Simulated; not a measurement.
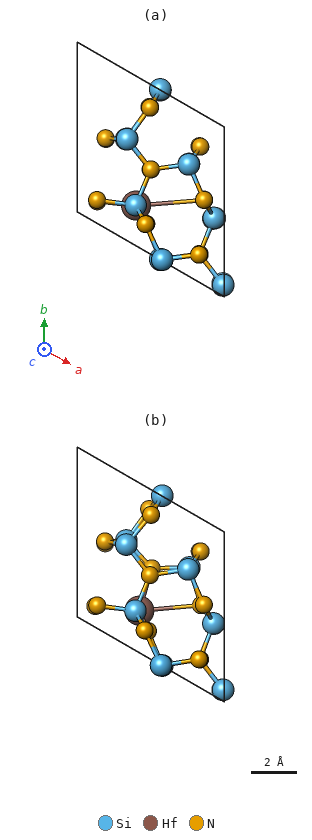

The structure of a defect cell of composition Si₁₇HfN₂₄ before (top) and after (bottom) a relaxation, at one scale.

Style: ball-and-stick. Shown: the cell of the calculation (origin shifted), along the c axis.

These are results of DFT, PBEsol, PAW, plane waves, not measurements.

The input:
```yaml
crystal:
  lattice:
    - [7.624715, 0.000000, 0.000000]
    - [-3.812357, 6.603197, 0.000000]
    - [0.000000, 0.000000, 8.731299]
  atoms:
    - { symbol: Si, position: [0.168776, 0.762385, 0.083409] }
    - { symbol: Si, position: [0.176071, 0.767341, 0.418094] }
    - { symbol: Si, position: [0.175598, 0.765198, 0.749445] }
    - { symbol: Si, position: [0.237962, 0.408860, 0.082478] }
    - { symbol: Si, position: [0.233279, 0.405734, 0.751600] }
    - { symbol: Si, position: [0.594378, 0.828030, 0.081246] }
    - { symbol: Si, position: [0.596033, 0.829300, 0.418836] }
    - { symbol: Si, position: [0.594677, 0.826188, 0.748014] }
    - { symbol: Si, position: [0.826552, 0.229182, 0.250725] }
    - { symbol: Si, position: [0.829179, 0.233170, 0.582549] }
    - { symbol: Si, position: [0.824915, 0.239838, 0.918134] }
    - { symbol: Si, position: [0.761765, 0.591120, 0.246565] }
    - { symbol: Si, position: [0.765530, 0.596242, 0.579508] }
    - { symbol: Si, position: [0.772407, 0.598947, 0.918472] }
    - { symbol: Si, position: [0.402116, 0.167367, 0.255014] }
    - { symbol: Si, position: [0.400691, 0.171037, 0.585001] }
    - { symbol: Si, position: [0.413806, 0.174407, 0.914601] }
    - { symbol: Hf, position: [0.236496, 0.404579, 0.418774] }
    - { symbol: N, position: [0.334320, 0.666040, 0.086391] }
    - { symbol: N, position: [0.337269, 0.667367, 0.412089] }
    - { symbol: N, position: [0.336783, 0.668239, 0.748013] }
    - { symbol: N, position: [0.669226, 0.333520, 0.251395] }
    - { symbol: N, position: [0.667783, 0.335854, 0.582224] }
    - { symbol: N, position: [0.664222, 0.329279, 0.916305] }
    - { symbol: N, position: [0.326791, 0.030553, 0.082315] }
    - { symbol: N, position: [0.331437, 0.032576, 0.418588] }
    - { symbol: N, position: [0.331101, 0.028359, 0.752702] }
    - { symbol: N, position: [0.972362, 0.298910, 0.081930] }
    - { symbol: N, position: [0.972116, 0.297439, 0.419312] }
    - { symbol: N, position: [0.970724, 0.304598, 0.748448] }
    - { symbol: N, position: [0.698899, 0.671087, 0.084637] }
    - { symbol: N, position: [0.699400, 0.668504, 0.415386] }
    - { symbol: N, position: [0.698502, 0.669170, 0.751736] }
    - { symbol: N, position: [0.667450, 0.970296, 0.251749] }
    - { symbol: N, position: [0.673166, 0.970111, 0.584104] }
    - { symbol: N, position: [0.667905, 0.966989, 0.917388] }
    - { symbol: N, position: [0.031461, 0.695361, 0.251986] }
    - { symbol: N, position: [0.028645, 0.697608, 0.580919] }
    - { symbol: N, position: [0.030905, 0.694364, 0.922054] }
    - { symbol: N, position: [0.301249, 0.331139, 0.244206] }
    - { symbol: N, position: [0.305974, 0.331636, 0.584080] }
    - { symbol: N, position: [0.300436, 0.327047, 0.916133] }
  symmetry: { detect: false }
kpoints:
  mp_grid: { grid: [1, 1, 1], shift: [0.25, 0.25, 0.25] }
hamiltonian:
  xc: pbesol
scf:
  occupations: { method: fermi_dirac, width: 0.01 }
relax:
  f_tol: 0.03
  max_steps: 80
  escape_saddle: false
  adjacent_minimum: "off"
output:
  forces: true
  eigenvalues: true
  populations: true
```

Command:
```bash
dft run in.yaml --threads 8 --pin off --max-ram 76000MiB --runs-dir r --events-out ev --progress --plain --backend cuda --devices 0,
```

### What changed between the two?

The atom that moves furthest is N20 (0.29 Å roughly along +b). By element the largest moves are N 0.29 Å, Si 0.16 Å, Hf 0.15 Å. The cell stays as it was. Near-neighbour distances that change, for instance: Hf18–N32 3.067 → 2.780 Å, Hf18–N41 1.723 → 1.966 Å, Hf18–N29 1.756 → 1.990 Å, Hf18–N20 1.752 → 1.984 Å. Among the angles between lasting bonds that change: Si7–N20–Hf18 120.5° → 107.4°, Si5–N41–Si16 122.9° → 135.2°, Si2–N20–Si7 119.3° → 131.2°. Over 5 geometry steps the energy falls by 5.077 eV per cell of the calculation. The largest force component goes from 11 to 0.0086 eV/Å. The run took 6.2 s on 1 × NVIDIA GB300 Max-Q with 8 threads of Arm Neoverse-V2, peak memory 1.9 GiB.

Limits of the set-up: the periodic images lie only 7.6 Å apart, so the values are limited by the cell's size.
